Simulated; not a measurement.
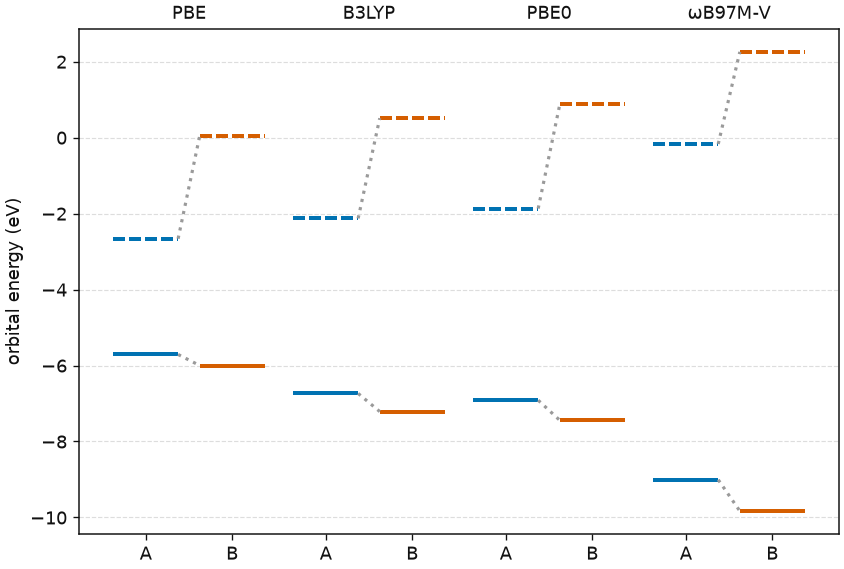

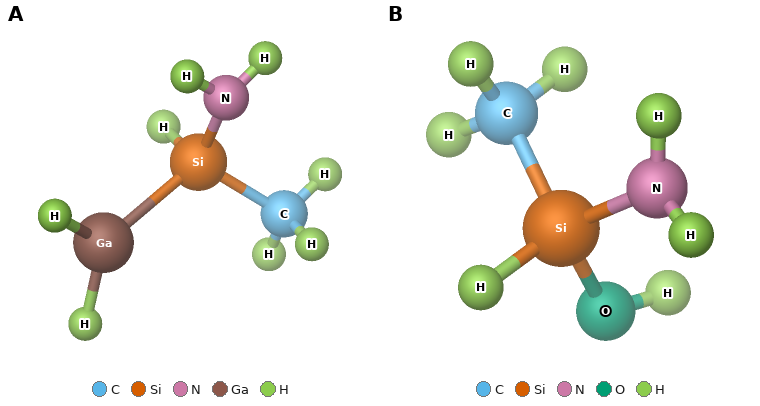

One change: A, CH₈GaNSi (SMILES C[Si@H](N)[GaH2]), becomes B, CH₇NOSi (SMILES C[Si@H](N)O). GaH₂ on Si is replaced by OH. HOMO (solid) and LUMO (dashed) computed in def2-TZVPP at PBE0-D4/def2-TZVP geometries, both minima by their frequencies, gas phase. Empty levels above zero depend strongly on the basis.

What does the change do to HOMO and LUMO?

PBE: the HOMO falls by 0.29 eV, the LUMO rises by 2.71 eV, and the separation goes from 3.05 to 6.05 eV. B3LYP: the HOMO falls by 0.48 eV, the LUMO rises by 2.64 eV, and the separation goes from 4.61 to 7.72 eV. PBE0: the HOMO falls by 0.53 eV, the LUMO rises by 2.74 eV, and the separation goes from 5.05 to 8.32 eV. ωB97M-V: the HOMO falls by 0.82 eV, the LUMO rises by 2.43 eV, and the separation goes from 8.84 to 12.09 eV.

Do the functionals agree on the effect?

They agree on the direction for both levels; the HOMO shift lies between −0.82 and −0.29 eV and the LUMO shift between 2.43 and 2.74 eV, while the separations themselves differ by up to 6.0 eV between functionals.
